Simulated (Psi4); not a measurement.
# SiN2H6O (charge +1): single-point calculation

SiN2H6O, charge +1, multiplicity 2, computed with PBE/def2-SVPD, UKS (Psi4 1.11).

The geometry was optimised with PBE/def2-SVPD.

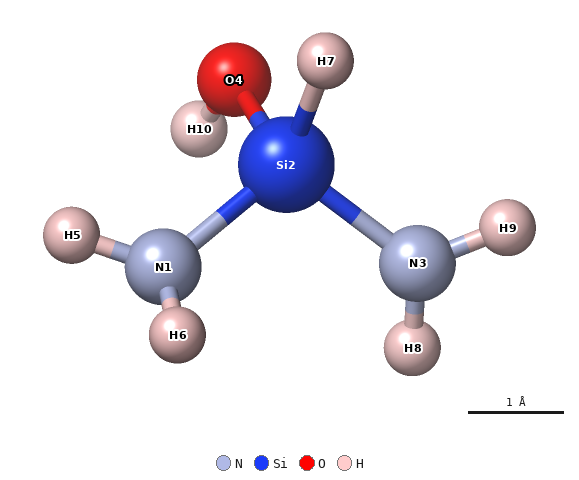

*The structure (ball-and-stick view, seen at a tilt; atoms are numbered from 1 in the order of the input).*

## Input file (job.dat)
```
memory 1.6 GB

molecule {
  1 2
  N
  Si 1 R2
  N 2 R3 1 A3
  O 2 R4 3 A4 1 D4
  H 1 R5 2 A5 4 D5
  H 1 R6 5 A6 2 D6
  H 2 R7 4 A7 1 D7
  H 3 R8 2 A8 7 D8
  H 3 R9 8 A9 2 D9
  H 4 R10 2 A10 7 D10

  R2 = 1.741147
  R3 = 1.735052
  A3 = 104.18723
  R4 = 1.694912
  A4 = 120.05222
  D4 = -118.72926
  R5 = 1.01922
  A5 = 120.33105
  D5 = -42.066
  R6 = 1.019723
  A6 = 111.30716
  D6 = 148.13798
  R7 = 1.497047
  A7 = 101.31253
  D7 = -125.98298
  R8 = 1.019665
  A8 = 121.68204
  D8 = 172.48882
  R9 = 1.018912
  A9 = 111.80987
  D9 = -154.31076
  R10 = 0.97164
  A10 = 115.78565
  D10 = -176.74405
  symmetry c1
}

set reference uks

energy_value, wavefunction = energy('pbe/def2-SVPD', return_wfn=True)
```

Run as:
```bash
psi4 -i job.dat -o job.out -n 1
```

## Output
```
Psi4 1.11 release

   => Loading Basis Set <=

    Name: DEF2-SVPD
    Role: ORBITAL
    Keyword: BASIS

         ---------------------------------------------------------
                                   SCF
                              UKS Reference
                        1 Threads,   1525 MiB Core
         ---------------------------------------------------------

  ==> Geometry <==

    Molecular point group: c1
    Full point group: C1

    Geometry (in Angstrom), charge = 1, multiplicity = 2:

       Center              X                  Y                   Z               Mass
    ------------   -----------------  -----------------  -----------------  -----------------
         N           -0.275295081631     0.132373070526    -1.571839547128    14.003074004430
         SI          -0.275295081631     0.132373070526     0.169307452872    27.976926534650
         N           -0.275295081631    -1.549759842727     0.594553622584    14.003074004430
         O            1.011174400517     1.128110734668     0.644943304608    15.994914619570
         H           -0.119604698736     0.998197719433    -2.086541004692     1.007825032230
         H           -0.897585350447    -0.494676528005    -2.081151454556     1.007825032230
         H           -1.416660538952     0.751059396597     0.914734741732     1.007825032230
         H            0.338647941259    -2.219245312929     0.131325944161     1.007825032230
         H           -0.530223126812    -1.855866030613     1.532366161028     1.007825032230
         H            1.869557343180     0.935625512103     0.232375186064     1.007825032230

  Running in c1 symmetry.

  Rotational constants: A =      0.22501  B =      0.19045  C =      0.11948 [cm^-1]
  Rotational constants: A =   6745.53624  B =   5709.58303  C =   3581.88345 [MHz]
  Nuclear repulsion =  183.132919911751003

  Charge       = 1
  Multiplicity = 2
  Electrons    = 41
  Nalpha       = 21
  Nbeta        = 20

  ==> Algorithm <==

  SCF Algorithm Type is DF.
  DIIS enabled.
  MOM disabled.
  Fractional occupation disabled.
  Guess Type is SAD.
  Energy threshold   = 1.00e-06
  Density threshold  = 1.00e-06
  Integral threshold = 1.00e-12

  ==> Primary Basis <==

  Basis Set: DEF2-SVPD
    Blend: DEF2-SVPD
    Number of shells: 59
    Number of basis functions: 135
    Number of Cartesian functions: 143
    Spherical Harmonics?: true
    Max angular momentum: 2

  ==> DFT Potential <==

   => LibXC <=

    Version 7.1.2

   => Composite Functional: PBE <=

    PBE GGA Exchange-Correlation Functional

    Deriv               =              1
    GGA                 =           TRUE
    Meta                =          FALSE

    Exchange Hybrid     =          FALSE
    MP2 Hybrid          =          FALSE

   => Exchange Functionals <=

    1.0000     XC_GGA_X_PBE

   => Correlation Functionals <=

    1.0000     XC_GGA_C_PBE

   => LibXC Density Thresholds  <==

    XC_GGA_C_PBE:  1.00E-12
    XC_GGA_X_PBE:  1.00E-15

   => Molecular Quadrature <=

    Radial Scheme          =       TREUTLER
    Pruning Scheme         =           NONE
    Nuclear Scheme         =       TREUTLER

    Blocking Scheme        =         OCTREE
    BS radius alpha        =              1
    Pruning alpha          =              1
    Radial Points          =             75
    Spherical Points       =            302
    Total Points           =         216797
    Total Blocks           =           1690
    Max Points             =            256
    Max Functions          =            134
    Weights Tolerance      =       1.00E-15

   => Loading Basis Set <=

    Name: (DEF2-SVPD AUX)
    Role: JKFIT
    Keyword: DF_BASIS_SCF

  ==> Integral Setup <==

  DFHelper Memory: AOs need 0.069 GiB; user supplied 0.395 GiB.
  SCF_SUBTYPE=INCORE selected. In-core MEM_DF algorithm will be used.
  Using in-core AOs.

  ==> MemDFJK: Density-Fitted J/K Matrices <==

    J tasked:                   Yes
    K tasked:                    No
    wK tasked:                   No
    Memory [MiB]:               404
    Algorithm:                 Core
    Schwarz Cutoff:           1E-12
    Mask sparsity (%):       0.3182
    Fitting Condition:        1E-10

   => Auxiliary Basis Set <=

  Basis Set: (DEF2-SVPD AUX)
    Blend: DEF2-UNIVERSAL-JKFIT
    Number of shells: 149
    Number of basis functions: 467
    Number of Cartesian functions: 554
    Spherical Harmonics?: true
    Max angular momentum: 4

  Cached 100.0% of DFT collocation blocks in 0.722 [GiB].

  Minimum eigenvalue in the overlap matrix is 2.1490113038E-04.
  Reciprocal condition number of the overlap matrix is 2.4090719129E-05.
    Using symmetric orthogonalization.

  ==> Pre-Iterations <==

  SCF Guess: Superposition of Atomic Densities via on-the-fly atomic UHF (no occupation information).

   -------------------------
    Irrep   Nso     Nmo
   -------------------------
     A        135     135
   -------------------------
    Total     135     135
   -------------------------

  ==> Iterations <==

                           Total Energy        Delta E     RMS |[F,P]|

   @DF-UKS iter SAD:  -476.78365128000326   -4.76784e+02   0.00000e+00
   @DF-UKS iter   1:  -476.47902345034311    3.04628e-01   8.38477e-03 ADIIS/DIIS
   @DF-UKS iter   2:  -474.34390720825286    2.13512e+00   1.66677e-02 ADIIS/DIIS
   @DF-UKS iter   3:  -476.83954254101485   -2.49564e+00   4.10553e-03 ADIIS/DIIS
   @DF-UKS iter   4:  -476.82364851006741    1.58940e-02   4.47602e-03 ADIIS/DIIS
   @DF-UKS iter   5:  -476.78475073717885    3.88978e-02   4.57126e-03 ADIIS/DIIS
   @DF-UKS iter   6:  -476.95717300049625   -1.72422e-01   2.17582e-03 ADIIS/DIIS
   @DF-UKS iter   7:  -476.93839177606287    1.87812e-02   2.50831e-03 ADIIS/DIIS
   @DF-UKS iter   8:  -476.96741531808129   -2.90235e-02   1.98039e-03 ADIIS/DIIS
   @DF-UKS iter   9:  -476.99040394307480   -2.29886e-02   1.54307e-03 ADIIS/DIIS
   @DF-UKS iter  10:  -476.97152047391870    1.88835e-02   1.89676e-03 ADIIS/DIIS
   @DF-UKS iter  11:  -476.97173317339445   -2.12699e-04   1.89291e-03 ADIIS/DIIS
   @DF-UKS iter  12:  -476.97397855753093   -2.24538e-03   1.85594e-03 ADIIS/DIIS
   @DF-UKS iter  13:  -476.96600596633868    7.97259e-03   1.99659e-03 ADIIS/DIIS
   @DF-UKS iter  14:  -476.97000830529339   -4.00234e-03   1.92737e-03 ADIIS/DIIS
   @DF-UKS iter  15:  -477.02409663573320   -5.40883e-02   2.65122e-04 ADIIS/DIIS
   @DF-UKS iter  16:  -477.01623133244635    7.86530e-03   8.06422e-04 ADIIS/DIIS
   @DF-UKS iter  17:  -477.00127687048695    1.49545e-02   1.30721e-03 ADIIS/DIIS
   @DF-UKS iter  18:  -477.00936172767592   -8.08486e-03   1.07074e-03 ADIIS/DIIS
   @DF-UKS iter  19:  -477.01256781133031   -3.20608e-03   9.58677e-04 ADIIS/DIIS
   @DF-UKS iter  20:  -477.01488471855737   -2.31691e-03   8.67630e-04 ADIIS/DIIS
   @DF-UKS iter  21:  -477.02473554621810   -9.85083e-03   1.35173e-04 ADIIS/DIIS
   @DF-UKS iter  22:  -477.02267477713474    2.06077e-03   4.17260e-04 ADIIS/DIIS
   @DF-UKS iter  23:  -477.02420277435903   -1.52800e-03   2.40056e-04 ADIIS/DIIS
   @DF-UKS iter  24:  -477.02491510956833   -7.12335e-04   6.03765e-05 DIIS
   @DF-UKS iter  25:  -477.02495178422612   -3.66747e-05   2.87787e-05 DIIS
   @DF-UKS iter  26:  -477.02496034829716   -8.56407e-06   1.32456e-05 DIIS
   @DF-UKS iter  27:  -477.02496263770632   -2.28941e-06   4.89769e-07 DIIS
   @DF-UKS iter  28:  -477.02496263891476   -1.20843e-09   4.20405e-07 DIIS
  Energy and wave function converged.

  ==> Post-Iterations <==

   Electrons on quadrature grid:
      Nalpha   =   20.9999982816 ; deviation = -1.718e-06
      Nbeta    =   20.0000018968 ; deviation = 1.897e-06
      Ntotal   =   41.0000001783 ; deviation = 1.783e-07

   @Spin Contamination Metric:   4.030786621E-03
   @S^2 Expected:                7.500000000E-01
   @S^2 Observed:                7.540307866E-01
   @S   Expected:                5.000000000E-01
   @S   Observed:                5.000000000E-01

    Orbital Energies [Eh]
    ---------------------

    Alpha Occupied:

       1A    -65.677071     2A    -18.975836     3A    -14.254326
       4A    -14.251744     5A     -5.315955     6A     -3.732080
       7A     -3.731602     8A     -3.729139     9A     -1.104406
      10A     -1.027962    11A     -1.008344    12A     -0.728763
      13A     -0.694334    14A     -0.682377    15A     -0.652327
      16A     -0.619598    17A     -0.550607    18A     -0.519651
      19A     -0.500349    20A     -0.487164    21A     -0.483253

    Alpha Virtual:

      22A     -0.196422    23A     -0.177781    24A     -0.170404
      25A     -0.133629    26A     -0.125827    27A     -0.116130
      28A     -0.111828    29A     -0.102936    30A     -0.096226
      31A     -0.065959    32A     -0.046070    33A     -0.038608
      34A     -0.030064    35A     -0.022167    36A     -0.015119
      37A     -0.002610    38A      0.002080    39A      0.014131
      40A      0.037430    41A      0.046251    42A      0.063733
      43A      0.079837    44A      0.081973    45A      0.095834
      46A      0.112299    47A      0.127922    48A      0.139604
      49A      0.154002    50A      0.167798    51A      0.171804
      52A      0.175431    53A      0.186264    54A      0.193850
      55A      0.208983    56A      0.222228    57A      0.228034
      58A      0.235582    59A      0.252818    60A      0.264210
      61A      0.276234    62A      0.283887    63A      0.304352
      64A      0.318371    65A      0.333053    66A      0.337717
      67A      0.350296    68A      0.359801    69A      0.381005
      70A      0.389187    71A      0.406802    72A      0.423894
      73A      0.462135    74A      0.463806    75A      0.470148
      76A      0.486096    77A      0.543781    78A      0.582124
      79A      0.608388    80A      0.620446    81A      0.656108
      82A      0.682589    83A      0.690007    84A      0.707669
      85A      0.723580    86A      0.758960    87A      0.794015
      88A      0.806018    89A      0.835795    90A      0.839586
      91A      0.873664    92A      0.962530    93A      1.029726
      94A      1.089666    95A      1.103986    96A      1.172956
      97A      1.272347    98A      1.277026    99A      1.368156
     100A      1.375622   101A      1.410191   102A      1.472096
     103A      1.483711   104A      1.524796   105A      1.535988
     106A      1.553997   107A      1.562213   108A      1.579014
     109A      1.614393   110A      1.627343   111A      1.709939
     112A      1.724473   113A      1.793078   114A      1.830959
     115A      1.900896   116A      1.909043   117A      1.942744
     118A      1.998511   119A      2.023751   120A      2.041659
     121A      2.273306   122A      2.291006   123A      2.318008
     124A      2.341799   125A      2.472976   126A      2.537863
     127A      2.596044   128A      2.655778   129A      2.733963
     130A      2.850762   131A      2.889251   132A      2.911311
     133A      3.133385   134A      3.159883   135A      3.564196

    Beta Occupied:

       1A    -65.677217     2A    -18.973389     3A    -14.246513
       4A    -14.244217     5A     -5.316162     6A     -3.732408
       7A     -3.731840     8A     -3.729301     9A     -1.099106
      10A     -1.011779    11A     -0.991096    12A     -0.724824
      13A     -0.688782    14A     -0.676430    15A     -0.648577
      16A     -0.611522    17A     -0.538182    18A     -0.511329
      19A     -0.484221    20A     -0.456218

    Beta Virtual:

      21A     -0.453501    22A     -0.192342    23A     -0.172674
      24A     -0.166768    25A     -0.131683    26A     -0.124211
      27A     -0.114306    28A     -0.108853    29A     -0.100387
      30A     -0.092355    31A     -0.061848    32A     -0.042801
      33A     -0.035843    34A     -0.028020    35A     -0.020305
      36A     -0.012178    37A      0.000626    38A      0.009020
      39A      0.016790    40A      0.040170    41A      0.048749
      42A      0.066342    43A      0.082153    44A      0.084409
      45A      0.098230    46A      0.115812    47A      0.129416
      48A      0.142941    49A      0.155930    50A      0.170698
      51A      0.173294    52A      0.177709    53A      0.188216
      54A      0.196484    55A      0.210703    56A      0.224230
      57A      0.229879    58A      0.236739    59A      0.254358
      60A      0.266957    61A      0.279025    62A      0.285880
      63A      0.308310    64A      0.321256    65A      0.337840
      66A      0.341240    67A      0.353796    68A      0.363342
      69A      0.385968    70A      0.392319    71A      0.411988
      72A      0.427709    73A      0.465448    74A      0.467815
      75A      0.473710    76A      0.491334    77A      0.549024
      78A      0.585156    79A      0.609968    80A      0.623861
      81A      0.659666    82A      0.686063    83A      0.692539
      84A      0.713231    85A      0.729579    86A      0.765836
      87A      0.802645    88A      0.816224    89A      0.845561
      90A      0.856218    91A      0.880650    92A      0.968215
      93A      1.039679    94A      1.096339    95A      1.113341
      96A      1.179248    97A      1.278056    98A      1.283253
      99A      1.372347   100A      1.379739   101A      1.414205
     102A      1.477448   103A      1.489257   104A      1.530062
     105A      1.540763   106A      1.557986   107A      1.564329
     108A      1.584728   109A      1.618912   110A      1.630577
     111A      1.712653   112A      1.727449   113A      1.797436
     114A      1.833478   115A      1.904207   116A      1.912440
     117A      1.948793   118A      2.019433   119A      2.044482
     120A      2.046140   121A      2.299406   122A      2.318606
     123A      2.343161   124A      2.367247   125A      2.482946
     126A      2.547803   127A      2.604581   128A      2.662079
     129A      2.741962   130A      2.856759   131A      2.901341
     132A      2.920645   133A      3.138885   134A      3.165963
     135A      3.566672

    Final Occupation by Irrep:
              A
    DOCC [    20 ]
    SOCC [     1 ]
    NA   [    21 ]
    NB   [    20 ]

  @DF-UKS Final Energy:  -477.02496263891476

   => Energetics <=

    Nuclear Repulsion Energy =            183.1329199117510029
    One-Electron Energy =               -1011.5494598012002143
    Two-Electron Energy =                 396.2833078707373602
    DFT Exchange-Correlation Energy =     -44.8917306202028641
    Empirical Dispersion Energy =           0.0000000000000000
    VV10 Nonlocal Energy =                  0.0000000000000000
    Total Energy =                       -477.0249626389147579

  UHF NO Occupations:
  HONO-2 :   19  A 1.9998279
  HONO-1 :   20  A 1.9985948
  HONO-0 :   21  A 1.0000000
  LUNO+0 :   22  A 0.0014052
  LUNO+1 :   23  A 0.0001721
  LUNO+2 :   24  A 0.0001364
  LUNO+3 :   25  A 0.0001054

Computation Completed

Properties will be evaluated at   0.000000,   0.000000,   0.000000 [a0]

Properties computed using the SCF density matrix

 Multipole Moments:

 ------------------------------------------------------------------------------------
     Multipole            Electronic (a.u.)      Nuclear  (a.u.)        Total (a.u.)
 ------------------------------------------------------------------------------------

 L = 1.  Multiply by 2.5417464519 to convert [e a0] to [Debye]
 Dipole X            :          0.5665764           -0.7081475           -0.1415711
 Dipole Y            :          0.5884236           -1.7546179           -1.1661943
 Dipole Z            :          0.3810686           -1.2624148           -0.8813461
 Magnitude           :                                                    1.4686124

 ------------------------------------------------------------------------------------

	total time  =         48 seconds =       0.80 minutes

    Psi4 run time: 0:00:47.67
```

## Summary

| quantity | value |
| --- | --- |
| outcome | converged |
| total energy | −477.024963 hartree |
| basis functions | 135 |
| ⟨S²⟩ | 0.754 |
| hardware | 1 thread of Intel Xeon @ 2.50GHz (Skylake/Cascade Lake), 96 GiB of memory available, shared host |
| wall time | 49 s |
| peak memory | 1 GiB |
